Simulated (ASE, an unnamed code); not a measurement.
# Molecular dynamics of antifluorite-type Na2S, size series (336 atoms)

Wanted: a short trajectory of antifluorite-type Na2S, size series (336 atoms) with its pair distributions.

Main program and level: unnamed code; Kohn-Sham DFT, PBEsol, PAW (set soft_2), plane waves.

**1. The structure**

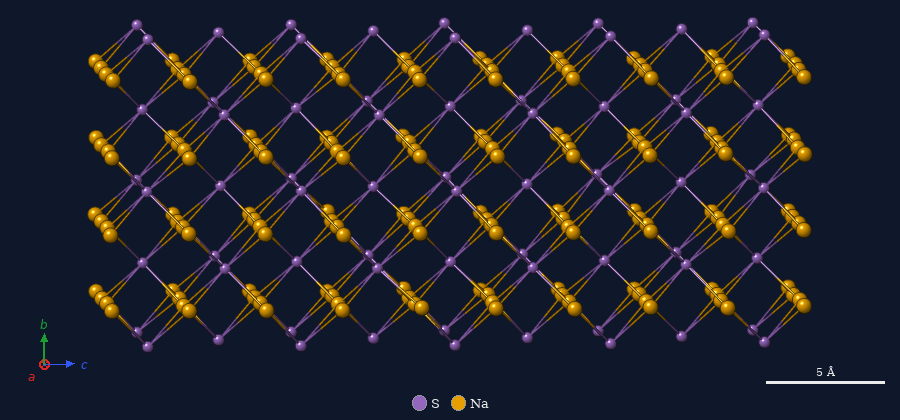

The cell as given, in part (sulfur purple, sodium orange). Drawn is a stretch of 30 Å of the 46 Å that the cell measures along c and a slice 11 Å thick, seen along the normal of the bc plane.

The cell holds 336 atoms: 112 S and 224 Na. Cell: a = 13.080 Å, b = 13.080 Å, c = 45.780 Å, α = 90.0°, β = 90.0°, γ = 90.0°. It derives from Na2S (fluorite-type), repeated 2×2×7. Antifluorite-type Na2S (a = 6.54 Å), 2 x 2 x 7 conventional cells; every coordinate displaced by a Gaussian of 0.03 Å.

What the set-up can't give: The Brillouin zone is sampled at Γ only, in a cell whose shortest periodic width is 13 Å.

**2. Dynamics started at 400 K**

Without a thermostat the total energy must stay constant, which tests forces and time step. The time step is 2.0 fs.

File input.yaml:

```yaml
crystal:
  lattice:
    - [13.08, 0.0, 0.0]
    - [0.0, 13.08, 0.0]
    - [0.0, 0.0, 45.78]
  atoms:
    - { symbol: S, position: [0.00351, 0.00317, 0.99938] }
    - { symbol: Na, position: [0.12425, 0.12701, 0.03546] }
    - { symbol: Na, position: [0.37367, 0.3742, 0.10674] }
    - { symbol: S, position: [0.00116, 0.25339, 0.07145] }
    - { symbol: Na, position: [0.12636, 0.37021, 0.1076] }
    - { symbol: Na, position: [0.3769, 0.12525, 0.03581] }
    - { symbol: S, position: [0.25504, 0.99919, 0.07175] }
    - { symbol: Na, position: [0.3777, 0.12219, 0.10675] }
    - { symbol: Na, position: [0.12238, 0.37448, 0.03547] }
    - { symbol: S, position: [0.25219, 0.254, 0.00011] }
    - { symbol: Na, position: [0.37557, 0.37577, 0.03634] }
    - { symbol: Na, position: [0.12228, 0.12811, 0.10765] }
    - { symbol: S, position: [0.99884, 0.00173, 0.14195] }
    - { symbol: Na, position: [0.12418, 0.12691, 0.17823] }
    - { symbol: Na, position: [0.37613, 0.3764, 0.2493] }
    - { symbol: S, position: [0.99932, 0.25362, 0.21347] }
    - { symbol: Na, position: [0.12475, 0.37659, 0.24965] }
    - { symbol: Na, position: [0.37628, 0.12955, 0.17875] }
    - { symbol: S, position: [0.25024, 0.99854, 0.21417] }
    - { symbol: Na, position: [0.37606, 0.12019, 0.24981] }
    - { symbol: Na, position: [0.12438, 0.37326, 0.17697] }
    - { symbol: S, position: [0.25272, 0.25262, 0.14262] }
    - { symbol: Na, position: [0.37557, 0.37558, 0.17909] }
    - { symbol: Na, position: [0.12508, 0.12589, 0.25006] }
    - { symbol: S, position: [0.99813, 0.99801, 0.28578] }
    - { symbol: Na, position: [0.12137, 0.12591, 0.32185] }
    - { symbol: Na, position: [0.3756, 0.37467, 0.39242] }
    - { symbol: S, position: [0.99645, 0.25293, 0.35766] }
    - { symbol: Na, position: [0.1221, 0.3698, 0.3934] }
    - { symbol: Na, position: [0.37591, 0.12786, 0.32116] }
    - { symbol: S, position: [0.25034, 0.99893, 0.35644] }
    - { symbol: Na, position: [0.3725, 0.12375, 0.39337] }
    [... 298 atom lines left out ...]
    - { symbol: S, position: [0.75208, 0.50027, 0.92867] }
    - { symbol: Na, position: [0.87131, 0.62142, 0.96381] }
    - { symbol: Na, position: [0.62485, 0.87428, 0.8923] }
    - { symbol: S, position: [0.75284, 0.7501, 0.85747] }
    - { symbol: Na, position: [0.87812, 0.8763, 0.89315] }
    - { symbol: Na, position: [0.62322, 0.6223, 0.96394] }
kpoints:
  mp_grid: { grid: [1, 1, 1] }
hamiltonian:
  xc: pbesol
scf:
  occupations: { method: gaussian, width: 0.05 }
output:
  forces: true
md:
  timestep: 2.0
  n_steps: 122
  ensemble: nve
  temperature: 400
  initial_velocities: maxwell_boltzmann
  seed: 758
```

Launch:

```console
dft run input.yaml --threads 32 --pin off --max-ram 143360MiB --backend cuda --events-out ev --progress --plain --runs-dir out
```

Numbers of over 12 decimals in the logs are rounded to 6 here.

Output:

```text
Warning: md: disabling space-group detection — thermal motion breaks the input geometry's symmetry, so no spatial operation reduces the k-mesh or symmetrises the density; time reversal is kept, so that k and −k are solved as one point where they differ and the mesh holds both, and exact exchange and, on two spinor components, a DFT+U term hold to it where the run has them: [...]
Engine: dft, aarch64-unknown-linux-gnu
Pseudopotentials: kind: paw
Pseudopotential: S, paw, valence charge 6, recommended cutoff 420 eV (normal), S.paw
Pseudopotential: Na, paw, valence charge 9, recommended cutoff 420 eV (normal), Na.paw
[... 3 lines on functional and potentials left out ...]
device memory: the entry about to start is reckoned to put 26.0 GiB on a device that reports 182.5 GiB free
GPU FFT provider: cuFFT
GPU libraries: cuBLAS 13.8.1, cuFFT 12.4.0, cuSOLVER 12.3.2
GPU matrix products: emulated (plane waves: as basis.precision tells), large ones in fixed point in workspaces of 1.00 GiB
Crystal: 336 atoms, lattice volume = 7832.335 Å³
Basis set: ecut = 420 eV, 152961 PW (Γ), exchange–correlation on 180×180×640 points (8 copies of the dense FFT grid, shifted against one another)
Bands: 1680, of which v1, the nominal top of the filled ones, is band 1344 counted from 1 (1343 counted from 0)
Symmetry: 1 space group operations
k-points: 1
[... 7 lines on functional and potentials left out ...]
Initial density: superposition of atomic densities (neutral atoms: chi_scale 0, normalization atom), corrected by the library's trained network
Initial wavefunctions: pseudopotential atomic-orbital guess
GPU buffer pool allocated for 2592000 grid points (all kernels)
GPU transforms: local potential and band sums: pruned to the plane-wave sphere, on 90×90×320
Functional: x = pbesol(κ = 0.804, μ = 0.123457), c = pbesol(β = 0.046)
SCF iter   1: F=—  HF=-430061.787960 eV  |F-HF|=—  |Δ(HF+E_count)|=         —  Δρ=3.85e-3  dr2=1.98e0  ethr=1.77e-3  ⟨swp⟩=5.0  Hψ=5523  notcnv=0  defer=295
preconditioner: auto → Resta (q_TF=auto, 2.283 Å⁻¹)  ε∞=3.0  [insulator: Δε(μ)=2.261 eV  Ē_g=8.899 eV  σ=0.050 eV  W_gap=1.00  n_scr=1572 (ndim 8)  ℏωp=12.6 eV  f_vac=0.118  D(μ)=0.00/eV (n_scr^D=0)  ε∞_Penn≈3.0]
SCF iter   2: F=—  HF=-430061.021055 eV  |F-HF|=—  |Δ(HF+E_count)|=   7.67e-1  Δρ=1.21e-3  dr2=1.90e-1  ethr=7.36e-5  ⟨swp⟩=2.0  Hψ=2201  notcnv=0  defer=299
SCF iter   3: F=—  HF=-430060.994797 eV  |F-HF|=—  |Δ(HF+E_count)|=   2.63e-2  Δρ=3.90e-4  dr2=1.59e-2  ethr=7.07e-6  ⟨swp⟩=3.0  Hψ=2693  notcnv=0  defer=299
SCF iter   4: F=—  HF=-430061.008936 eV  |F-HF|=—  |Δ(HF+E_count)|=   1.41e-2  Δρ=1.65e-4  dr2=1.47e-3  ethr=5.93e-7  ⟨swp⟩=3.0  Hψ=2693  notcnv=0  defer=299
SCF iter   5: F=—  HF=-430060.991749 eV  |F-HF|=—  |Δ(HF+E_count)|=   1.72e-2  Δρ=4.21e-5  dr2=1.78e-4  ethr=5.47e-8  ⟨swp⟩=2.0  Hψ=2552  notcnv=0  defer=299
SCF iter   6: F=—  HF=-430061.004162 eV  |F-HF|=—  |Δ(HF+E_count)|=   1.24e-2  Δρ=1.78e-5  dr2=1.36e-5  ethr=6.61e-9  ⟨swp⟩=2.0  Hψ=2469  notcnv=0  defer=299
SCF iter   7: F=—  HF=-430061.004350 eV  |F-HF|=—  |Δ(HF+E_count)|=   1.88e-4  Δρ=2.36e-6  dr2=4.88e-7  ethr=5.08e-10  ⟨swp⟩=2.0  Hψ=2693  notcnv=0  defer=299
SCF iter   8: F=—  HF=-430061.004350 eV  |F-HF|=—  |Δ(HF+E_count)|=   4.28e-7  Δρ=1.03e-6  dr2=1.27e-7  ethr=3.72e-12  ⟨swp⟩=3.0  Hψ=4372  notcnv=0
SCF iter   9: F=-430061.004350 eV  HF=-430061.004350 eV  |F-HF|=9.90e-10  |Δ(HF+E_count)|=   1.38e-8  Δρ=1.11e-7  dr2=1.01e-9  ethr=3.72e-12  ⟨swp⟩=3.0  Hψ=3476  notcnv=0
SCF 1 converged in 9 iterations: F = -430061.004350 eV  dr2 = 1.01e-9
  greatest PAW one-centre occupation: 0.999 electrons in one spin orbital (limit 2), on the Na atom at site 305 (counted from 0), in its partial waves of l = 0
md step     0: t =     0.00 fs  T =   400.0 K  F+E_penalty+E_count = -430061.00435034 eV  E_kin = 17.320840 eV  conserved = -430043.68351048 eV  (9 SCF iters)
[... from here on, the SCF cycles and remarks between the steps are left out ...]
md step     1: t =     2.00 fs  T =   399.1 K  F+E_penalty+E_count = -430060.96539063 eV  E_kin = 17.281871 eV  conserved = -430043.68352006 eV  (7 SCF iters)
md step     3: t =     6.00 fs  T =   388.0 K  F+E_penalty+E_count = -430060.48625490 eV  E_kin = 16.803206 eV  conserved = -430043.68304863 eV  (7 SCF iters)
md step     6: t =    12.00 fs  T =   350.2 K  F+E_penalty+E_count = -430058.84751872 eV  E_kin = 15.166400 eV  conserved = -430043.68111858 eV  (2 SCF iters)
md step     9: t =    18.00 fs  T =   293.3 K  F+E_penalty+E_count = -430056.37875974 eV  E_kin = 12.700859 eV  conserved = -430043.67790087 eV  (3 SCF iters)
md step    12: t =    24.00 fs  T =   228.1 K  F+E_penalty+E_count = -430053.55270158 eV  E_kin = 9.878752 eV  conserved = -430043.67394975 eV  (3 SCF iters)
md step    15: t =    30.00 fs  T =   167.8 K  F+E_penalty+E_count = -430050.93692559 eV  E_kin = 7.266594 eV  conserved = -430043.67033179 eV  (2 SCF iters)
md step    18: t =    36.00 fs  T =   124.1 K  F+E_penalty+E_count = -430049.04391094 eV  E_kin = 5.375647 eV  conserved = -430043.66826392 eV  (3 SCF iters)
md step    21: t =    42.00 fs  T =   103.8 K  F+E_penalty+E_count = -430048.16492860 eV  E_kin = 4.496506 eV  conserved = -430043.66842288 eV  (3 SCF iters)
md step    24: t =    48.00 fs  T =   106.5 K  F+E_penalty+E_count = -430048.28172099 eV  E_kin = 4.611294 eV  conserved = -430043.67042695 eV  (2 SCF iters)
md step    27: t =    54.00 fs  T =   125.7 K  F+E_penalty+E_count = -430049.11687419 eV  E_kin = 5.443711 eV  conserved = -430043.67316355 eV  (3 SCF iters)
md step    30: t =    60.00 fs  T =   152.6 K  F+E_penalty+E_count = -430050.28229003 eV  E_kin = 6.606726 eV  conserved = -430043.67556427 eV  (6 SCF iters)
md step    33: t =    66.00 fs  T =   179.0 K  F+E_penalty+E_count = -430051.42725915 eV  E_kin = 7.750194 eV  conserved = -430043.67706503 eV  (3 SCF iters)
md step    36: t =    72.00 fs  T =   199.6 K  F+E_penalty+E_count = -430052.32213444 eV  E_kin = 8.644535 eV  conserved = -430043.67759953 eV  (2 SCF iters)
md step    39: t =    78.00 fs  T =   212.4 K  F+E_penalty+E_count = -430052.87494242 eV  E_kin = 9.197574 eV  conserved = -430043.67736849 eV  (3 SCF iters)
md step    42: t =    84.00 fs  T =   217.8 K  F+E_penalty+E_count = -430053.10719700 eV  E_kin = 9.430531 eV  conserved = -430043.67666608 eV  (2 SCF iters)
md step    45: t =    90.00 fs  T =   217.9 K  F+E_penalty+E_count = -430053.11258959 eV  E_kin = 9.436788 eV  conserved = -430043.67580194 eV  (3 SCF iters)
md step    48: t =    96.00 fs  T =   215.6 K  F+E_penalty+E_count = -430053.01157168 eV  E_kin = 9.336492 eV  conserved = -430043.67507961 eV  (2 SCF iters)
md step    51: t =   102.00 fs  T =   213.3 K  F+E_penalty+E_count = -430052.90990328 eV  E_kin = 9.235230 eV  conserved = -430043.67467324 eV  (3 SCF iters)
md step    54: t =   108.00 fs  T =   212.3 K  F+E_penalty+E_count = -430052.86933620 eV  E_kin = 9.194678 eV  conserved = -430043.67465862 eV  (2 SCF iters)
md step    57: t =   114.00 fs  T =   213.0 K  F+E_penalty+E_count = -430052.89814500 eV  E_kin = 9.223204 eV  conserved = -430043.67494095 eV  (3 SCF iters)
md step    60: t =   120.00 fs  T =   214.5 K  F+E_penalty+E_count = -430052.96418621 eV  E_kin = 9.288891 eV  conserved = -430043.67529502 eV  (6 SCF iters)
md step    63: t =   126.00 fs  T =   215.9 K  F+E_penalty+E_count = -430053.02279162 eV  E_kin = 9.347261 eV  conserved = -430043.67553083 eV  (3 SCF iters)
md step    66: t =   132.00 fs  T =   216.3 K  F+E_penalty+E_count = -430053.04319782 eV  E_kin = 9.367631 eV  conserved = -430043.67556669 eV  (2 SCF iters)
[...]
md step   105: t =   210.00 fs  T =   221.1 K  F+E_penalty+E_count = -430053.24759938 eV  E_kin = 9.572795 eV  conserved = -430043.67480453 eV  (3 SCF iters)
md step   108: t =   216.00 fs  T =   216.7 K  F+E_penalty+E_count = -430053.06001910 eV  E_kin = 9.385469 eV  conserved = -430043.67455044 eV  (2 SCF iters)
md step   111: t =   222.00 fs  T =   214.8 K  F+E_penalty+E_count = -430052.97545813 eV  E_kin = 9.300778 eV  conserved = -430043.67468001 eV  (3 SCF iters)
md step   114: t =   228.00 fs  T =   214.7 K  F+E_penalty+E_count = -430052.97340626 eV  E_kin = 9.298258 eV  conserved = -430043.67514871 eV  (2 SCF iters)
md step   117: t =   234.00 fs  T =   215.0 K  F+E_penalty+E_count = -430052.98685140 eV  E_kin = 9.311128 eV  conserved = -430043.67572349 eV  (3 SCF iters)
md step   120: t =   240.00 fs  T =   213.8 K  F+E_penalty+E_count = -430052.93546073 eV  E_kin = 9.259373 eV  conserved = -430043.67608770 eV  (6 SCF iters)
md step   121: t =   242.00 fs  T =   212.9 K  F+E_penalty+E_count = -430052.89345551 eV  E_kin = 9.217333 eV  conserved = -430043.67612244 eV  (3 SCF iters)
md step   122: t =   244.00 fs  T =   211.6 K  F+E_penalty+E_count = -430052.83730360 eV  E_kin = 9.161192 eV  conserved = -430043.67611110 eV  (6 SCF iters)
SCF converged after 6 iterations
Free energy (F): -430052.837304 eV
Harris-Foulkes:  -430052.837304 eV  (|F-HF|=5.48e-8)
Internal energy: -430052.837304 eV  (E = F + TS)
E sigma→0 (E₀):  -430052.837304 eV
Fermi energy:    3.192668 eV
--- Per-component energies (eV) ---
  E_band       = -49443.572941
  E_kinetic    = 39116.531593
  E_local      = -316930.439357  (includes V_loc(G=0)·N_el)
  E_nonlocal   = 29166.864902
  E_hartree    = 114751.963004
  E_xc         = -19466.613114
  E_vxc        = -21041.625334  (∫ρ·V_xc dr)
  E_paw        = -122186.246935  (= ΣΔE_a)
  E_vpaw       = -9258.832016  (= ΣTr[D̂ρ^β])
  E_aug_tail   = -0.005224  (compensation charges beyond the density's cutoff)
  E_ewald      = -154524.081898
  E_core_change = 19.189726  (= ΣΔE_core)
  E_smearing   = -0.000000  (= −TS)
  E_closure    = -0.000000  (closes the sum)
  Σ components = -430052.837304   (vs F -430052.837304, Δ=0.00e0)
--- Forces (eV/Å), atoms counted from 1 ---
[... 336 lines of forces left out ...]
  max |Σ_I F_I| component: 1.77e-5 eV/Å
--- MD trajectory: 122 steps, t = 0.0 → 244.0 fs ---
  final state: T = 211.6 K   F+E_penalty+E_count = -430052.83730360 eV   E_kin = 9.161192 eV
  conserved energy: peak-to-peak 1.545e-2 eV (4.599e-5 eV/atom) over 244.0 fs
```

Wall time 3.1 min (1 × NVIDIA GB200 with 32 threads of Arm Neoverse V2, shared host); peak memory 2.3 GiB; 9.6 min of CPU time.

Reading the cycles: dr2 is the Hartree energy of the density residual (eV), the measure of convergence; HF is the Harris–Foulkes estimate of the energy, which meets the free energy F at convergence.

That memory is the host's; the program planned up to 26 GiB on the GPU. Forces of this run were stored rounded, and per-atom blocks of the log weren't kept.

The program notes that it switched symmetry off.

The trajectory, sampled:

```csv
time (fs),T (K),potential (meV/atom),conserved (meV/atom)
0.0,400,0.0,0.00
18.0,293,13.8,0.02
30.0,168,30.0,0.04
48.0,106,37.9,0.04
66.0,179,28.5,0.02
84.0,218,23.5,0.02
96.0,216,23.8,0.03
114.0,213,24.1,0.03
132.0,216,23.7,0.02
150.0,214,24.0,0.03
162.0,218,23.5,0.03
180.0,234,21.4,0.02
198.0,233,21.6,0.02
216.0,217,23.6,0.03
228.0,215,23.9,0.02
244.0,212,24.3,0.02
```

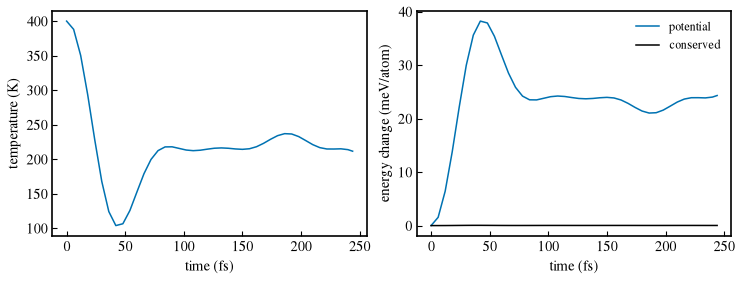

Temperature and energies against time.

The mean square displacement by time lag:

```csv
time lag (fs),Na (Å²),S (Å²)
2.0,9.4e-5,6.6e-5
16.0,0.00577,0.00401
26.0,0.0144,0.00993
42.0,0.0335,0.0226
56.0,0.0522,0.0344
66.0,0.0651,0.0420
82.0,0.0823,0.0510
96.0,0.0923,0.0547
106.0,0.0960,0.0551
122.0,0.0967,0.0526
```

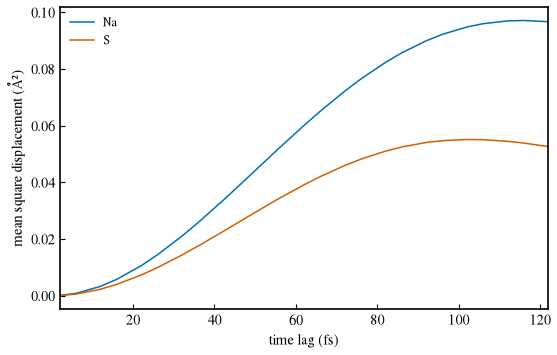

Mean square displacement against time lag.

Over the second half of 244 fs the temperature averages 221 K with swings of 8 K r.m.s. The conserved energy stays within 0.046 meV/atom, peak to peak. The mean temperature of 221 K lies well off the 400 K of the input: without a thermostat, part of the starting kinetic energy flows into potential energy (about half from a start near a minimum). The run spans 0.24 ps, too short for its means to be equilibrium values.

**3. Distances and neighbours late in the run**

The g(r) is a mean over the second half; what follows it is taken at the last frame.

Density 1.85 g/cm³, 23.31 Å³ an atom.

Mean of 14 frames. Pair distribution functions g(r), in bins of 0.2 Å:

```csv
r (Å),total,Na-Na,Na-S,S-S
2.50,0.07,0.00,0.15,0.00
2.70,2.48,0.00,5.58,0.00
2.90,3.26,0.11,7.23,0.00
3.10,1.39,2.21,0.91,0.00
3.30,1.97,4.40,0.03,0.00
3.50,0.46,1.03,0.00,0.00
3.70,0.02,0.05,0.00,0.00
3.90,0.00,0.00,0.00,0.00
4.10,0.01,0.01,0.00,0.00
4.30,0.23,0.46,0.00,0.25
4.50,2.02,2.98,0.00,6.24
4.70,2.51,3.54,0.00,8.40
4.90,0.42,0.77,0.01,0.70
5.10,0.26,0.04,0.55,0.00
5.30,2.01,0.13,4.40,0.00
5.50,2.92,1.07,5.50,0.00
5.70,1.13,1.66,0.89,0.00
5.90,0.27,0.57,0.02,0.00
6.10,0.02,0.05,0.00,0.01
6.30,0.18,0.29,0.00,0.42
6.50,0.72,1.04,0.00,2.35
6.70,0.39,0.57,0.04,1.06
6.90,0.57,0.17,1.10,0.06
7.10,2.19,1.35,3.58,0.00
7.30,2.14,3.08,1.73,0.00
7.50,0.74,1.54,0.12,0.00
7.70,0.30,0.58,0.00,0.39
7.90,1.42,2.08,0.00,4.47
```

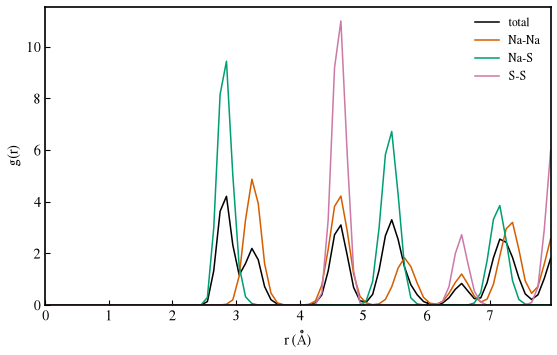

Pair distribution functions.

Bonds by pair of elements; cutoffs follow the first minimum of g(r), held within bounds set by covalent radii, and pairs that aren't listed don't count as bonded:

```csv
pair A-B,cutoff (Å),bonds,mean length (Å),spread (Å),shortest (Å),B about A,A about B
Na-S,3.52,896,2.84,0.112,2.56,4,8
```

How many atoms have how many bonded neighbours:

```csv
element,mean,4,8
Na,4,224,0
S,8,0,112
```

Bond angles, per cent of each kind in bins of 5°:

```csv
angle (°),Na-S-Na,S-Na-S
60–65,1.9,0.0
65–70,17.1,0.0
70–75,20.2,0.0
75–80,3.5,0.0
80–85,0.3,0.0
85–90,0.0,0.0
90–95,0.0,0.0
95–100,0.3,1.2
100–105,5.9,13.7
105–110,18.1,42.2
110–115,14.8,34.7
115–120,3.5,7.7
120–125,0.2,0.5
125–130,0.0,0.0
130–135,0.0,0.0
135–140,0.0,0.0
140–145,0.0,0.0
145–150,0.0,0.0
150–155,0.0,0.0
155–160,0.0,0.0
160–165,0.0,0.0
165–170,0.9,0.0
170–175,6.6,0.0
175–180,6.8,0.0
```

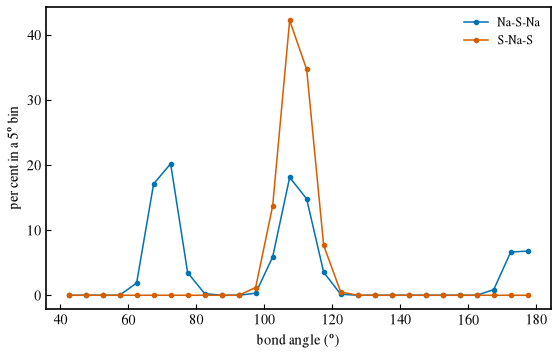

Distributions of the most common bond angles.

Bond angles (no mean is given where the spread exceeds 20°):

```csv
angle,count,mean (°),spread (°)
Na-S-Na,3136,-,-
S-Na-S,1344,109,4.1
```

For some of the pairs, g(r) has its first main peak near 3.27 Å (Na-Na), 2.82 Å (Na-S) and 4.63 Å (S-S). Counting bonds as in the table, all Na atoms have 4 and all S atoms have 8 bonded neighbours.

(Part 1 of 2 ends here.)

[Logs are printed without paths, hosts, clocks, repeated set-up lines and the standing remarks that a program may print on its own settings, such as how far it seeks lower states.]

[Hosts, paths, dates, database ids (printed as entryN), source tags and the programs' standing remarks are cut or masked in the printed files.]
